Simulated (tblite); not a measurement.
# C2H4FNSi: energy and gradient calculation

The run: energy and gradient calculation of C2H4FNSi. Method and program: GFN1-xTB, U-SCC (tblite 0.8.0).

The geometry comes from this level: GFN2-xTB.

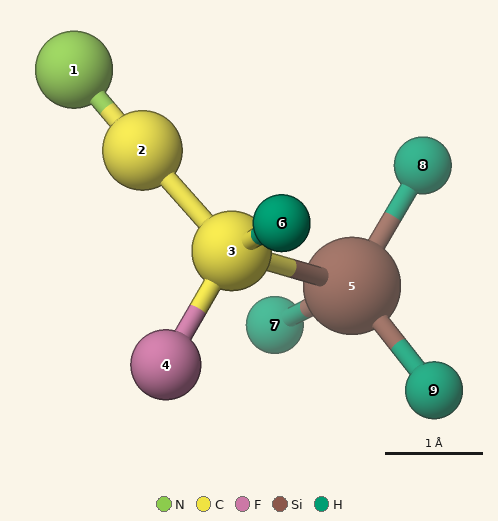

**Figure 1.** The input geometry (ball-and-stick view, seen at a tilt; atoms are numbered from 1 in the order of the input). Bond lengths as drawn: C–C 1.44 Å, C–F 1.39 Å, C–H 1.10 Å, C–N 1.14 Å, C–Si 1.94 Å and H–Si 1.46 Å.

Key numbers:

- outcome: converged
- total energy: −16.519990 hartree
- basis functions: 33
- largest force: 0.793 eV/Å
- HOMO: −12.34 eV
- LUMO: −7.04 eV
- dipole moment: 3.76 D
- hardware: 1 thread of Intel Xeon @ 2.50GHz (Skylake/Cascade Lake), 189 GiB of memory available, shared host
- peak memory: 0.067 GiB

Input file (run.py):
```python
"""GFN1-xTB energy and gradient"""
import json
import numpy as np
from tblite.interface import Calculator

symbols = ["N", "C", "C", "F", "Si", "H", "H", "H", "H"]
numbers = np.array([7, 6, 6, 9, 14, 1, 1, 1, 1])
positions = np.array([
    [2.358810, -1.136850, 0.617100],
    [1.549610, -0.562230, 0.048480],
    [0.494360, 0.153730, -0.610670],
    [0.167050, -0.460800, -1.811070],
    [-1.105980, 0.198900, 0.490420],
    [0.848240, 1.160130, -0.864920],
    [-1.496640, -1.185630, 0.726920],
    [-0.729370, 0.904450, 1.712740],
    [-2.086060, 0.928300, -0.309010],
]) / 0.529177210903

calc = Calculator("GFN1-xTB", numbers, positions, charge=0, uhf=0)
calc.set("verbosity", 0)
calc.set("accuracy", 0.1)
calc.add("spin-polarization", 1.0)
res = calc.singlepoint()

print(f"total energy: {res.get('energy'):.8f} Eh")
eps = np.atleast_2d(res.get("orbital-energies")) * 27.211386
occ = np.atleast_2d(res.get("orbital-occupations"))
filled = occ.sum(axis=0) if eps.shape[0] == 1 else occ[0]
homo = np.nonzero(filled > 0.5)[0].max()
print(f"HOMO {eps[0, homo]:.4f} eV")
if homo + 1 < eps.shape[1]:
    print(f"LUMO {eps[0, homo + 1]:.4f} eV, gap {eps[0, homo + 1] - eps[0, homo]:.4f} eV")
mu = res.get("dipole") * 2.541746
print(f"dipole: {np.linalg.norm(mu):.4f} D, components " + " ".join(f"{c:.4f}" for c in mu))
q = res.get("charges")
g = res.get("gradient")
print("atom     charge      dE/dx        dE/dy        dE/dz   (Eh/bohr)")
for i, s in enumerate(symbols):
    print(f"{s:<2}{i + 1:<3} {q[i]:9.4f} {g[i, 0]:12.7f} {g[i, 1]:12.7f} {g[i, 2]:12.7f}")
print(f"gradient norm {np.linalg.norm(g):.6f} Eh/bohr")
out = {k: np.asarray(res.get(k)).tolist() for k in ("energy", "gradient", "charges", "dipole", "orbital-energies", "orbital-occupations")}
out.update(symbols=symbols, positions=(positions * 0.529177210903).tolist())
json.dump(out, open("results.json", "w"))
```

Run as:
```bash
python run.py
```

The program's output:
```
total energy: -16.51998951 Eh
HOMO -12.3401 eV
LUMO -7.0407 eV, gap 5.2994 eV
dipole: 3.7640 D, components -2.5311 2.7577 0.3951
atom     charge      dE/dx        dE/dy        dE/dz   (Eh/bohr)
N 1     -0.2886   -0.0104516    0.0074648   -0.0085504
C 2      0.2029   -0.0012601   -0.0006267    0.0046961
C 3      0.1265    0.0113591   -0.0069065   -0.0046657
F 4     -0.2687    0.0033616    0.0015879    0.0018289
Si5      0.3152   -0.0029196    0.0016313    0.0060974
H 6      0.0642   -0.0044032   -0.0034254    0.0033830
H 7     -0.0436    0.0011128   -0.0032859   -0.0008297
H 8     -0.0582    0.0029844    0.0017772    0.0015713
H 9     -0.0497    0.0002166    0.0017834   -0.0035308
gradient norm 0.024732 Eh/bohr
```

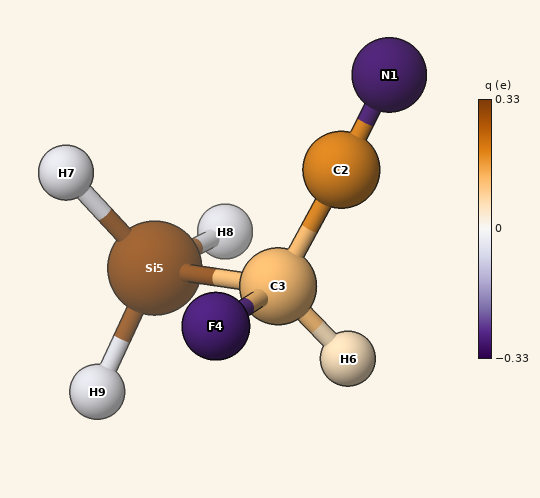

**Figure 2.** Mulliken charges, as the colour of each atom (ball-and-stick view, seen at an oblique angle; atoms are numbered from 1 in the order of the input). By element: N −0.29, C +0.13 to +0.20, F −0.27, Si +0.32 and H −0.06 to +0.06 e.

Cost: the tblite run behind this (9 atoms in its input) needed 0.35 s on one thread of Intel Xeon at 2.5 GHz (Skylake/Cascade Lake). The machine was shared with other jobs.
